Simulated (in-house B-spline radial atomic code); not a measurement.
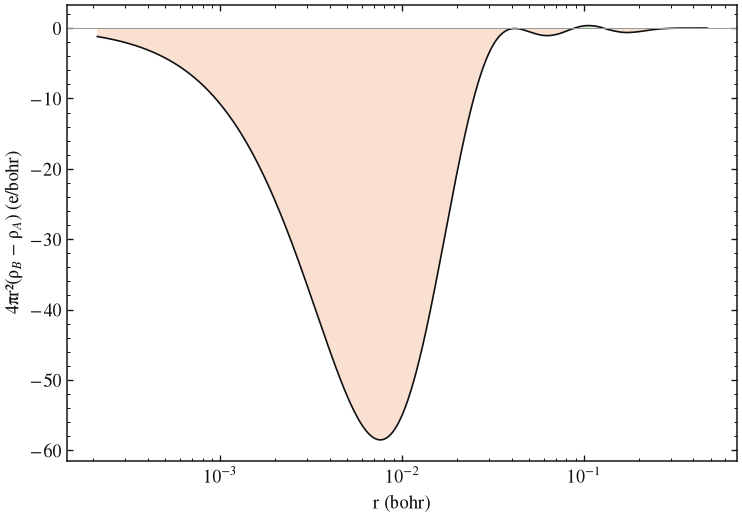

Two charge states of americium were computed: Am⁸²⁺ in 1s1 2s2 2p6 3s2 3p2 (open shells shared over both j by 2j + 1); Am⁸³⁺ in 2s2 2p6 3s2 3p2 (open shells shared over both j by 2j + 1). The calculation used an in-house B-spline radial code at this level: Dirac-Hartree-Fock, average of configuration, Fermi nucleus, basis-set limit.

The plot shows the radial density of run B less that of run A; on the logarithmic r axis, areas aren't charges.

> Assign A and B and describe the change of the density.

A is Am⁸²⁺ in 1s1 2s2 2p6 3s2 3p2 (open shells shared over both j by 2j + 1); B is Am⁸³⁺ in 2s2 2p6 3s2 3p2 (open shells shared over both j by 2j + 1). B holds hardly more charge than A anywhere and 1.0 electrons fewer where it is negative (most at r = 0.0076 bohr), a net change of −1. The energy of B less that of A is 135.8 keV.

Run times: of two timed runs behind this, the shorter needed 0.21 s of wall time and the longer 0.24 s, on one thread (processor not recorded).
